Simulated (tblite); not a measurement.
## Geometry relaxation, with input and output: C$_{2}$H$_{10}$Ge$_{2}$O (part 1 of 2)

System: C$_{2}$H$_{10}$Ge$_{2}$O, SMILES C[O][GeH]([CH3])[GeH3].
Method: IPEA1-xTB, R-SCC (tblite 0.8.0).

The geometry comes from this level: GFN2-xTB.

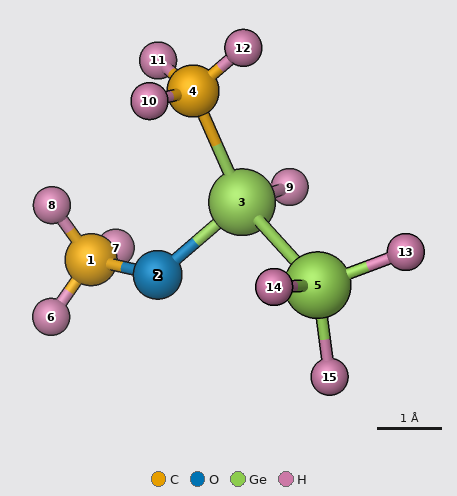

Figure 1. The structure as given in the input (ball-and-stick view, seen at a tilt; atoms are numbered from 1 in the order of the input). Sticks mark near contacts. Bond lengths as drawn: C–Ge 1.99 Å, C–H 1.09 Å, C–O 1.41 Å, Ge–Ge 2.39 Å, Ge–H 1.50 to 1.54 Å and Ge–O 1.78 Å.

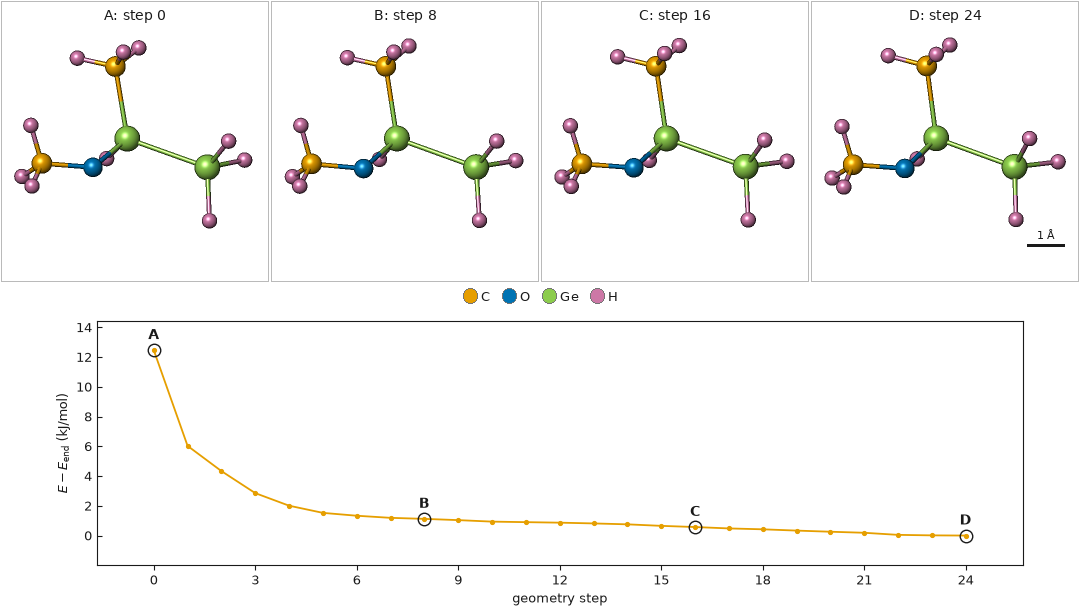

Figure 2. Frames of the relaxation (ball-and-stick view, seen at a tilt) above the curves, on which the letters mark them (steps are counted from 0).

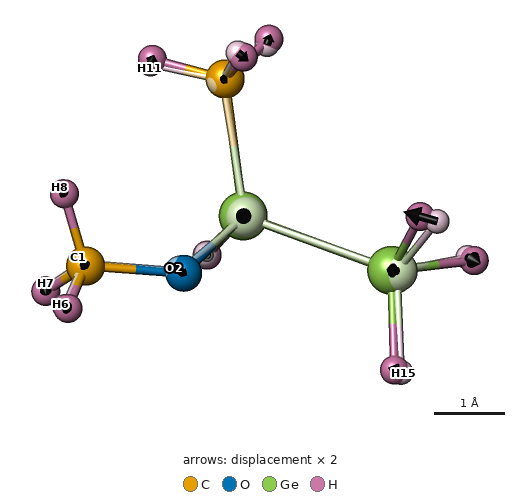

Figure 3. Start (faint) and end (solid) with the displacements as black arrows, magnified 2 times (ball-and-stick view, seen at a tilt). The two geometries are laid on each other by the best rigid fit. The atom that moves furthest after the best rigid fit is H14 (0.26 Å). Largest moves by element: H 0.26 Å, Ge 0.13 Å, C 0.06 Å, O 0.06 Å. Among the contacts that change: O2–Ge3 1.780 → 1.853 Å, Ge3–Ge5 2.386 → 2.356 Å, Ge3–H9 1.538 → 1.511 Å, C1–O2 1.406 → 1.429 Å. Among the angles that change: Ge3–Ge5–H13 113.5° → 121.3°, Ge3–Ge5–H14 112.9° → 107.2°, O2–Ge3–Ge5 99.1° → 93.6°. After 24 geometry steps the energy has fallen by 12.5 kJ/mol. The largest force component goes from 1.1 to 0.012 eV/Å. (Atoms are counted from 1 in the order of the input.)

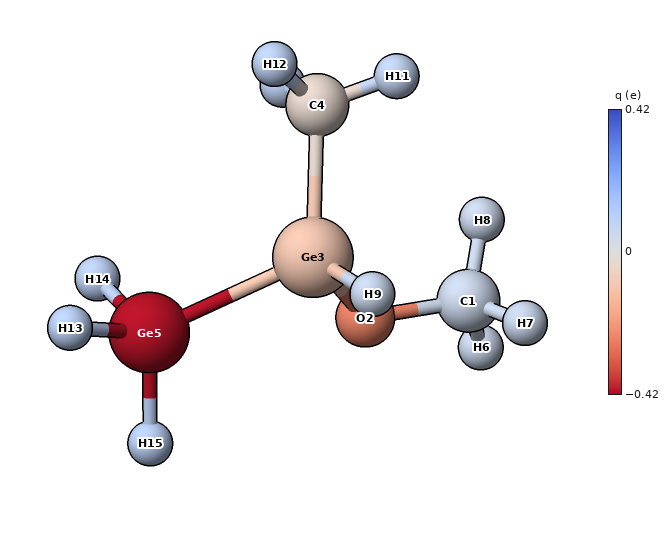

Figure 4. Mulliken charges, as the colour of each atom (ball-and-stick view, seen at a tilt; atoms are numbered from 1 in the order of the input). By element: C −0.03 to +0.05, O −0.25, Ge −0.40 to −0.09 and H +0.05 to +0.09 e.

The input and output of the run follow.

### The input (script.py)
```python
import json
import numpy as np
from ase.io import read
from tblite.ase import TBLite
from ase.units import Hartree
from ase.units import Debye
from ase.optimize import BFGSLineSearch

mol = read("input.xyz")
start = mol.get_positions()

mol.calc = TBLite(method="IPEA1-xTB", verbosity=0)
opt = BFGSLineSearch(mol, trajectory="opt.traj", logfile="-")
done = opt.run(fmax=0.02, steps=300)
print("converged:", done, "after", opt.nsteps, "steps")
print(f"Potential energy: {mol.get_potential_energy() / Hartree:.6f} Eh")
print(f"Dipole: {np.linalg.norm(mol.get_dipole_moment()) / Debye:.4f} D")
print("Charges:", np.round(mol.get_charges(), 4))
print("Final positions (angstrom):")
for a in mol:
    print(f"{a.symbol:<2} {a.x:12.6f} {a.y:12.6f} {a.z:12.6f}")
print(f"largest displacement {np.linalg.norm(mol.positions - start, axis=1).max():.4f} angstrom")
json.dump(dict(energy=mol.get_potential_energy(), forces=mol.get_forces().tolist(), dipole=mol.get_dipole_moment().tolist(), charges=mol.get_charges().tolist(),
               symbols=mol.get_chemical_symbols(), start=start.tolist(), final=mol.positions.tolist(), success=bool(done)), open("results.json", "w"))
```

### File input.xyz
```
15

C     -2.054550     0.817600     0.982110
O     -1.035600     0.844720     0.013550
Ge     0.585370     0.137320     0.213190
C      0.414660    -1.790590     0.673950
Ge     1.506510     0.695930    -1.915460
H     -2.907800     1.360540     0.572390
H     -1.738470     1.302300     1.910500
H     -2.363210    -0.205800     1.211640
H      1.224810     0.853610     1.414440
H     -0.193410    -2.297640    -0.071770
H     -0.053000    -1.917950     1.647220
H      1.391000    -2.265260     0.701130
H      2.999260     0.540080    -1.980760
H      0.989630    -0.175780    -3.021170
H      1.234800     2.100900    -2.350960
```

Command:
```bash
python script.py
```

### What the program printed
```
Step[ FC]     Time          Energy          fmax
BFGSLineSearch:    0[  0] 18:58:21     -536.907154       1.2859
BFGSLineSearch:    1[  2] 18:58:21     -536.973856       0.5756
BFGSLineSearch:    2[  4] 18:58:21     -536.991420       0.3381
BFGSLineSearch:    3[  6] 18:58:21     -537.006771       0.4158
BFGSLineSearch:    4[  8] 18:58:21     -537.015536       0.2472
BFGSLineSearch:    5[ 10] 18:58:21     -537.020538       0.2912
BFGSLineSearch:    6[ 12] 18:58:21     -537.022531       0.1108
BFGSLineSearch:    7[ 14] 18:58:22     -537.024003       0.1319
BFGSLineSearch:    8[ 16] 18:58:22     -537.024718       0.0863
BFGSLineSearch:    9[ 18] 18:58:22     -537.025590       0.1287
BFGSLineSearch:   10[ 20] 18:58:22     -537.026636       0.0689
BFGSLineSearch:   11[ 22] 18:58:22     -537.027005       0.0886
BFGSLineSearch:   12[ 24] 18:58:22     -537.027366       0.0503
BFGSLineSearch:   13[ 25] 18:58:22     -537.027894       0.1009
BFGSLineSearch:   14[ 26] 18:58:22     -537.028526       0.1052
BFGSLineSearch:   15[ 28] 18:58:22     -537.029583       0.1503
BFGSLineSearch:   16[ 30] 18:58:22     -537.030408       0.0468
BFGSLineSearch:   17[ 31] 18:58:22     -537.031378       0.0449
BFGSLineSearch:   18[ 33] 18:58:22     -537.031989       0.0998
BFGSLineSearch:   19[ 34] 18:58:22     -537.032886       0.0668
BFGSLineSearch:   20[ 35] 18:58:22     -537.033679       0.0624
BFGSLineSearch:   21[ 37] 18:58:22     -537.034406       0.0863
BFGSLineSearch:   22[ 38] 18:58:22     -537.035862       0.0521
BFGSLineSearch:   23[ 39] 18:58:22     -537.036216       0.0207
BFGSLineSearch:   24[ 40] 18:58:22     -537.036348       0.0151
converged: True after 24 steps
Potential energy: -19.735722 Eh
Dipole: 4.5908 D
Charges: [ 0.0463 -0.2484 -0.0928 -0.0308 -0.4046  0.0546  0.054   0.0493  0.0578
  0.0847  0.0753  0.0839  0.0896  0.0884  0.0927]
Final positions (angstrom):
C     -2.065215     0.847242     0.926683
O     -1.002216     0.871723    -0.027978
Ge     0.665701     0.142220     0.317062
C      0.458519    -1.805476     0.665811
Ge     1.513305     0.698057    -1.810004
H     -2.917992     1.377807     0.496628
H     -1.780358     1.339292     1.864758
H     -2.374190    -0.179532     1.162422
H      1.317086     0.872018     1.468724
H     -0.150799    -2.242198    -0.142798
H     -0.056304    -1.989380     1.617114
H      1.416908    -2.343559     0.694369
H      2.976195     0.569164    -2.125593
H      0.857628    -0.225079    -2.805474
H      1.141732     2.067681    -2.301723
largest displacement 0.2576 angstrom
```

### Trajectory as extended XYZ (Å, eV, eV/Å), 25 frames, from step=0 to step=24
```
15
Properties=species:S:1:pos:R:3:forces:R:3 step=0 energy=-536.90715
C    -2.0545    0.8176    0.9821   -0.4254   0.1319   0.2588
O    -1.0356    0.8447    0.0135   -0.4183   0.5098  -1.1039
Ge    0.5854    0.1373    0.2132    1.0114  -0.0859   0.2771
C     0.4147   -1.7906    0.6740    0.1655   0.5458  -0.0933
Ge    1.5065    0.6959   -1.9155   -0.0657  -0.1247   0.7881
H    -2.9078    1.3605    0.5724   -0.1832   0.0343   0.0935
H    -1.7385    1.3023    1.9105   -0.0255   0.0345   0.2227
H    -2.3632   -0.2058    1.2116   -0.1173  -0.1932   0.1371
H     1.2248    0.8536    1.4144    0.1237  -0.1436  -0.4382
H    -0.1934   -2.2976   -0.0718   -0.3199  -0.2925  -0.3892
H    -0.0530   -1.9180    1.6472   -0.1841  -0.0653   0.3798
H     1.3910   -2.2653    0.7011    0.4837  -0.4290   0.0555
H     2.9993    0.5401   -1.9808    0.0282   0.0242  -0.1021
H     0.9896   -0.1758   -3.0212   -0.0558  -0.0456   0.0046
H     1.2348    2.1009   -2.3510   -0.0176   0.0993  -0.0903
15
Properties=species:S:1:pos:R:3:forces:R:3 step=1 energy=-536.97386
C    -2.0653    0.8209    0.9886    0.2008  -0.0717  -0.2877
O    -1.0462    0.8576   -0.0143   -0.3515   0.1582  -0.1996
Ge    0.6109    0.1351    0.2202    0.0915   0.1105   0.0847
C     0.4188   -1.7768    0.6716    0.0073  -0.5754   0.0162
Ge    1.5049    0.6928   -1.8956    0.0209   0.0296   0.0951
H    -2.9124    1.3614    0.5747   -0.3342   0.0895   0.1276
H    -1.7391    1.3032    1.9161   -0.0104   0.0036   0.0694
H    -2.3662   -0.2107    1.2151   -0.0218   0.0544   0.0480
H     1.2279    0.8500    1.4034    0.2493   0.0512  -0.1172
H    -0.2015   -2.3050   -0.0816    0.1706   0.1674   0.1705
H    -0.0576   -1.9196    1.6568    0.1128   0.0553  -0.2114
H     1.4032   -2.2761    0.7025   -0.1636  -0.0606   0.0284
H     3.0000    0.5407   -1.9833   -0.0240   0.0317  -0.0955
H     0.9882   -0.1769   -3.0210    0.0310   0.1040   0.2424
H     1.2344    2.1034   -2.3532    0.0215  -0.1476   0.0291
15
Properties=species:S:1:pos:R:3:forces:R:3 step=2 energy=-536.99142
C    -2.0622    0.8197    0.9818   -0.2390   0.2382   0.0017
O    -1.0595    0.8657   -0.0277    0.1062  -0.0286  -0.1223
Ge    0.6204    0.1379    0.2246   -0.3082  -0.1379  -0.0182
C     0.4202   -1.7903    0.6714    0.0886   0.1001   0.0404
Ge    1.5050    0.6928   -1.8874    0.0795   0.0507  -0.0284
H    -2.9236    1.3643    0.5792   -0.0526  -0.0924   0.2397
H    -1.7396    1.3035    1.9197   -0.0338  -0.1154  -0.2250
H    -2.3676   -0.2104    1.2174    0.0401   0.0813  -0.0258
H     1.2362    0.8506    1.3969    0.2698   0.1428   0.0385
H    -0.1986   -2.3020   -0.0791   -0.0216  -0.0328  -0.0678
H    -0.0555   -1.9184    1.6531    0.0272  -0.0143  -0.0369
H     1.4016   -2.2808    0.7037    0.0303  -0.1886   0.0297
H     2.9994    0.5418   -1.9869   -0.0138   0.0308  -0.0847
H     0.9888   -0.1741   -3.0138    0.0139   0.0749   0.2269
H     1.2349    2.0997   -2.3530    0.0134  -0.1089   0.0321
15
Properties=species:S:1:pos:R:3:forces:R:3 step=3 energy=-537.00677
C    -2.0708    0.8299    0.9759    0.1814  -0.3714  -0.0451
O    -1.0659    0.8714   -0.0451   -0.0428  -0.0641   0.2071
Ge    0.6140    0.1337    0.2275   -0.1776   0.0330   0.0301
C     0.4255   -1.7972    0.6733    0.0358   0.2210  -0.1692
Ge    1.5090    0.6953   -1.8817    0.0588  -0.0237   0.2052
H    -2.9358    1.3624    0.5944   -0.3001   0.1438  -0.0111
H    -1.7416    1.2983    1.9121    0.0702   0.0649  -0.0755
H    -2.3670   -0.2062    1.2183    0.0627   0.2164  -0.1183
H     1.2562    0.8578    1.3932    0.1017   0.0240  -0.1228
H    -0.1970   -2.3009   -0.0802   -0.0099  -0.0415  -0.0557
H    -0.0524   -1.9180    1.6481   -0.0715  -0.0715   0.1781
H     1.4016   -2.2938    0.7062    0.0962  -0.1740   0.0218
H     2.9983    0.5442   -1.9940    0.0804   0.0199  -0.0722
H     0.9899   -0.1681   -2.9967   -0.0632  -0.0618   0.0435
H     1.2360    2.0913   -2.3512   -0.0221   0.0849  -0.0158
15
Properties=species:S:1:pos:R:3:forces:R:3 step=4 energy=-537.01554
C    -2.0712    0.8267    0.9715   -0.1063   0.1986  -0.1018
O    -1.0706    0.8730   -0.0498    0.0036  -0.0888   0.1642
Ge    0.6059    0.1321    0.2299   -0.0259   0.1757   0.0682
C     0.4294   -1.7960    0.6702   -0.0067  -0.0241   0.0523
Ge    1.5127    0.6961   -1.8736    0.0231  -0.0201   0.1926
H    -2.9501    1.3649    0.6028    0.0430  -0.0423   0.0340
H    -1.7411    1.2969    1.9059    0.0921   0.0770  -0.0385
H    -2.3650   -0.1985    1.2158   -0.0324  -0.1812  -0.0589
H     1.2700    0.8626    1.3881   -0.0023  -0.0459  -0.1974
H    -0.1963   -2.3013   -0.0821    0.0270  -0.0036  -0.0191
H    -0.0523   -1.9195    1.6494    0.0215  -0.0429  -0.0230
H     1.4039   -2.3054    0.7081   -0.0476  -0.0340  -0.0057
H     2.9996    0.5461   -1.9997    0.1063   0.0152  -0.0567
H     0.9890   -0.1662   -2.9859   -0.0731  -0.0861   0.0034
H     1.2361    2.0885   -2.3506   -0.0222   0.1025  -0.0136
15
Properties=species:S:1:pos:R:3:forces:R:3 step=5 energy=-537.02054
C    -2.0746    0.8310    0.9655   -0.0647  -0.0950   0.2676
O    -1.0733    0.8712   -0.0472    0.0565  -0.0035  -0.0588
Ge    0.6003    0.1368    0.2333   -0.0042   0.0190   0.0682
C     0.4314   -1.7964    0.6701   -0.0166  -0.0485   0.0484
Ge    1.5155    0.6960   -1.8631    0.0193   0.0345  -0.0492
H    -2.9570    1.3650    0.6087   -0.0092   0.0328  -0.0777
H    -1.7379    1.2985    1.9011    0.0264   0.0581  -0.0635
H    -2.3649   -0.1998    1.2126   -0.0255  -0.0106  -0.0732
H     1.2780    0.8639    1.3791    0.0107   0.0055  -0.0926
H    -0.1949   -2.3014   -0.0836    0.0425   0.0259   0.0102
H    -0.0515   -1.9217    1.6493    0.0263  -0.0376  -0.0472
H     1.4035   -2.3130    0.7091   -0.0775   0.0275  -0.0147
H     3.0037    0.5476   -2.0048    0.0410   0.0174  -0.0316
H     0.9863   -0.1678   -2.9795   -0.0278  -0.0170   0.0866
H     1.2354    2.0900   -2.3506    0.0029  -0.0084   0.0275
15
Properties=species:S:1:pos:R:3:forces:R:3 step=6 energy=-537.02253
C    -2.0775    0.8303    0.9698   -0.0169  -0.0244  -0.0580
O    -1.0730    0.8703   -0.0477   -0.0724   0.0051   0.0403
Ge    0.5980    0.1391    0.2364    0.0065  -0.0815  -0.0262
C     0.4318   -1.7977    0.6712   -0.0185   0.0355  -0.0286
Ge    1.5171    0.6968   -1.8601    0.0270   0.0226  -0.0637
H    -2.9600    1.3658    0.6092    0.0648  -0.0149  -0.0367
H    -1.7359    1.3006    1.8977    0.0332   0.0807   0.0683
H    -2.3655   -0.2005    1.2095   -0.0474  -0.0539  -0.0152
H     1.2814    0.8646    1.3732    0.0429   0.0548   0.0003
H    -0.1933   -2.3009   -0.0840    0.0201   0.0205  -0.0024
H    -0.0505   -1.9235    1.6482   -0.0170  -0.0482   0.0293
H     1.4015   -2.3154    0.7091   -0.0127   0.0098  -0.0103
H     3.0063    0.5487   -2.0077    0.0010   0.0199  -0.0236
H     0.9845   -0.1688   -2.9748   -0.0175  -0.0022   0.0953
H     1.2352    2.0905   -2.3500    0.0069  -0.0240   0.0312
15
Properties=species:S:1:pos:R:3:forces:R:3 step=7 energy=-537.02400
C    -2.0806    0.8289    0.9706    0.1178   0.0392   0.0446
O    -1.0758    0.8700   -0.0466   -0.0160  -0.0190   0.0134
Ge    0.5968    0.1374    0.2377    0.0291  -0.0029  -0.0888
C     0.4314   -1.7969    0.6708   -0.0132  -0.0112   0.0558
Ge    1.5194    0.6983   -1.8602    0.0171  -0.0128   0.0508
H    -2.9595    1.3658    0.6079    0.0023   0.0041  -0.0340
H    -1.7331    1.3056    1.8980   -0.0603  -0.0337  -0.0435
H    -2.3680   -0.2034    1.2066   -0.0436  -0.0110   0.0220
H     1.2857    0.8673    1.3687    0.0274   0.0464   0.0104
H    -0.1915   -2.2997   -0.0845   -0.0215   0.0040  -0.0372
H    -0.0506   -1.9269    1.6487   -0.0077  -0.0306  -0.0111
H     1.3996   -2.3169    0.7087    0.0085   0.0211  -0.0122
H     3.0084    0.5503   -2.0107   -0.0058   0.0183  -0.0207
H     0.9824   -0.1697   -2.9675   -0.0318  -0.0299   0.0377
H     1.2354    2.0899   -2.3482   -0.0022   0.0180   0.0127
15
Properties=species:S:1:pos:R:3:forces:R:3 step=8 energy=-537.02472
C    -2.0791    0.8293    0.9722   -0.0488  -0.0481  -0.0427
O    -1.0775    0.8694   -0.0457    0.0649  -0.0228  -0.0214
Ge    0.5970    0.1364    0.2359    0.0315   0.0353  -0.0091
C     0.4308   -1.7966    0.6721   -0.0122  -0.0434  -0.0134
Ge    1.5210    0.6987   -1.8590    0.0126  -0.0035   0.0255
H    -2.9591    1.3659    0.6065    0.0459  -0.0203   0.0039
H    -1.7333    1.3071    1.8970   -0.0336  -0.0152   0.0310
H    -2.3703   -0.2051    1.2058   -0.0072   0.0806   0.0300
H     1.2885    0.8698    1.3668   -0.0006   0.0181  -0.0239
H    -0.1912   -2.2991   -0.0858   -0.0057   0.0224  -0.0057
H    -0.0509   -1.9293    1.6487   -0.0232  -0.0256   0.0148
H     1.3990   -2.3171    0.7081    0.0101   0.0253  -0.0083
H     3.0092    0.5515   -2.0128    0.0006   0.0145  -0.0179
H     0.9806   -0.1709   -2.9630   -0.0305  -0.0305   0.0231
H     1.2354    2.0900   -2.3470   -0.0037   0.0132   0.0140
```

Run time: the tblite run behind this (15 atoms in its input) took 0.8 s on one thread of Intel Xeon Platinum 8559C (Emerald Rapids). The host was shared with other jobs, which can slow a run.
